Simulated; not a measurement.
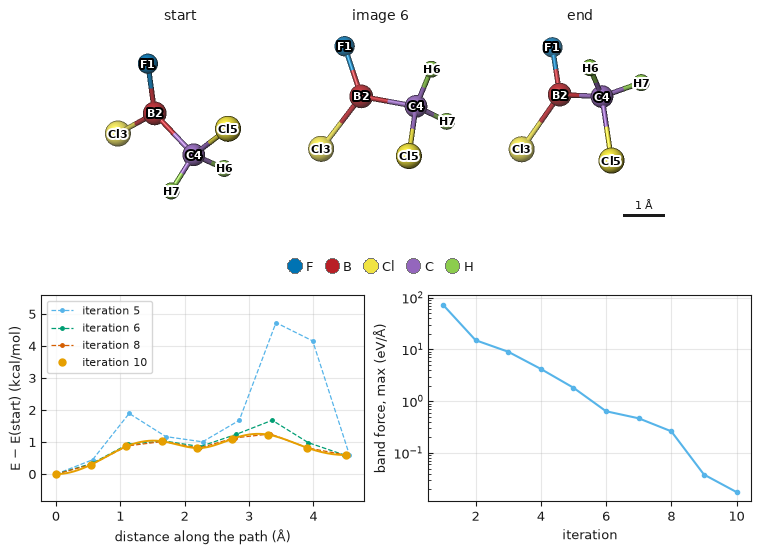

A search for the minimum-energy path of CH₂BCl₂F by the nudged elastic band. Images are numbered from 0 (start) to 8 (end). The plot follows the band through its iterations. The picture is a ball-and-stick view, seen from a free direction.

The calculation used RKS PBE0-D4/cc-pVDZ. Settings: 7 movable images; climbing image; force threshold 0.03 eV/Å; iteration limit 49; starting path through a guess of the saddle point.

### Did the band converge, and can the barrier be trusted?

The run is converged, with reservations. The band converged in 10 iterations. The largest component of the band force went from 73 to 0.018 eV/Å. The climbing image converged on the top of the path. Its vibrational analysis gives one imaginary mode (47i cm⁻¹), as a transition state must have. So low a barrier is close to what the force threshold can resolve. The first iteration put the highest image at 484.35 kcal/mol. The energy climbs by 1.24 kcal/mol to image 6 and then falls by 0.64 kcal/mol, so the end point sits at +0.60 kcal/mol. The profile has 2 maxima (images 3, 6) with a dip at image 4 (+0.82 kcal/mol), so the process runs in steps.

Wall-clock times: PBE0-D4/cc-pVDZ vibrational analysis, 81 s; PBE0-D4/cc-pVDZ path search (7 atoms), 3.6 min. They ran on one thread of AMD EPYC 7R13 (Zen 3). The times give a sense of scale, and aren't a controlled comparison. The hosts were shared with other jobs. The program was a development build.
